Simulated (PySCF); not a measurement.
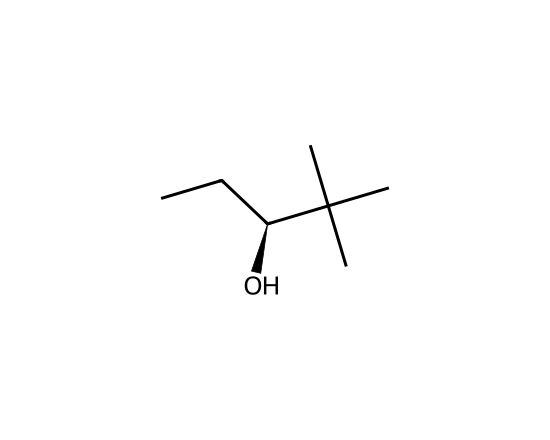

A structural formula.

Write the SMILES.

CC[C@H](O)C(C)(C)C

What is the molecular formula?

C7H16O.

An optimisation with PBE0-D3(BJ)/def2-SVP gave a structure of which point group?

C1.

The parts below concern this one geometry. Atoms keep their numbers from picture to picture. The computed structure is the end point of a PBE0-D3(BJ)/def2-SVP optimisation. No frequency run is at hand to confirm it as a minimum.

**NMR shielding**

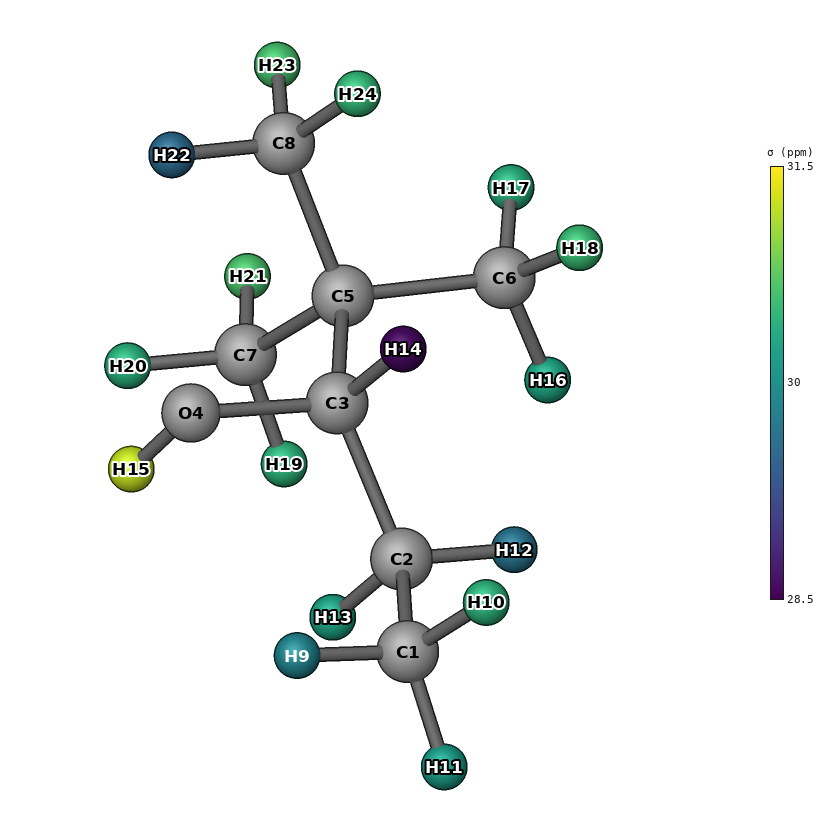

Atoms are coloured by their isotropic NMR shieldings (H only, the others grey). No frequency run is at hand to confirm it as a minimum. Level of theory: GIAO PBE0/pcSseg-1 NMR shielding, non-relativistic, IEF-PCM acetonitrile (PySCF 2.14.0).

Which H atom is the most shielded (lowest chemical shift)?

H15 (31.22 ppm).

Which H atom is the least shielded (highest chemical shift)?

H14 (28.58 ppm).

How wide is the range of H shifts?

2.64 ppm.

Give the isotropic NMR shieldings of the H atoms atom by atom.

```csv
atom,σ (ppm)
H9,29.86
H10,30.45
H11,30.17
H12,29.66
H13,30.26
H14,28.58
H15,31.22
H16,30.27
H17,30.41
H18,30.54
H19,30.45
H20,30.43
H21,30.65
H22,29.54
H23,30.63
H24,30.51
```

**Electronic properties**

No frequency run is at hand to confirm it as a minimum. Method: PBE0/pcSseg-1 in dimethylsulfoxide (IEF-PCM) (PySCF 2.14.0).

Predict the main results.

- dipole moment: 2.14 D
- HOMO energy (Kohn–Sham orbital): −7.58 eV
- LUMO energy (Kohn–Sham orbital): 1.48 eV
- HOMO–LUMO gap: 9.06 eV

**Quadrupole coupling**

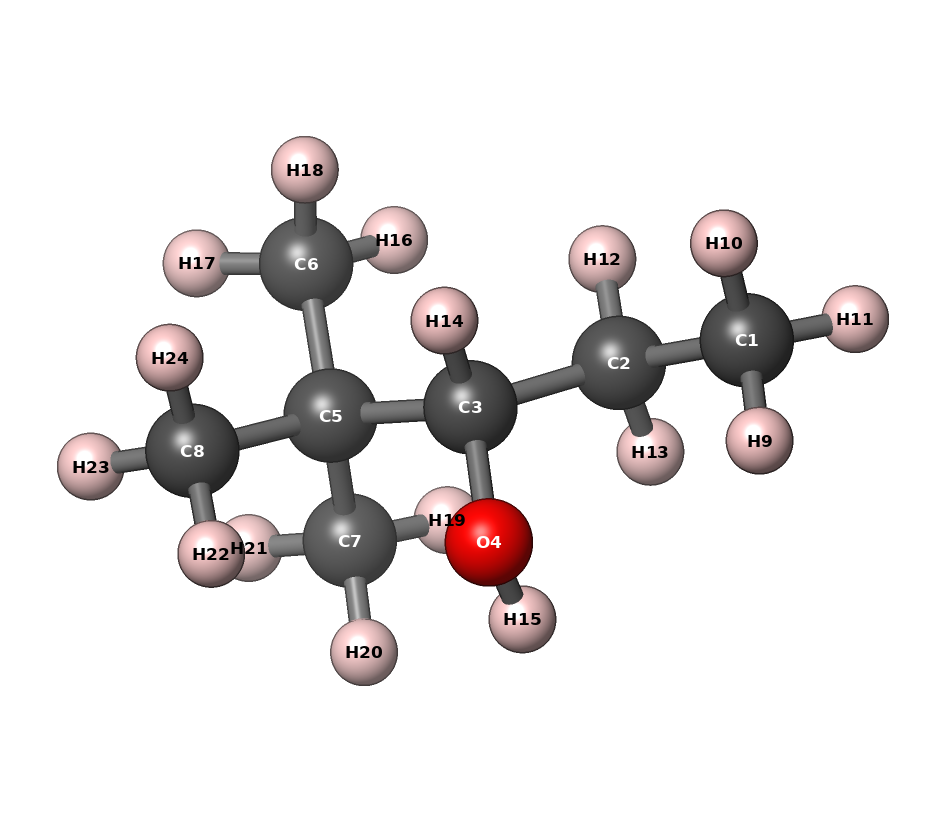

No frequency run is at hand to confirm it as a minimum. Electric field gradients from the ground-state density, PBE0/pcSseg-1 in acetonitrile (IEF-PCM) (PySCF 2.14.0), non-relativistic apart from any core potentials.

Give the largest field-gradient component, the quadrupole coupling constant and the asymmetry for 17O at O4 (Q = −25.6 mb), 2H at H9 (Q = 2.86 mb), 2H at H10 (Q = 2.86 mb), 2H at H11 (Q = 2.86 mb), 2H at H12 (Q = 2.86 mb).

```tsv
atom	V_zz (a.u.)	e²qQ/h (MHz)	η
O4	−1.845	11.10	0.92
H9	0.293	0.197	0.03
H10	0.291	0.196	0.03
H11	0.294	0.197	0.02
H12	0.287	0.193	0.03
```

Wall time of the runs with 24 atoms in the input: PBE0/pcSseg-1 NMR shielding (2 runs), 38 to 40 s each; PBE0-D3(BJ)/def2-SVP geometry optimisation, 80 s. They ran on one thread (processor not recorded). The times give a sense of scale, and aren't a controlled comparison.
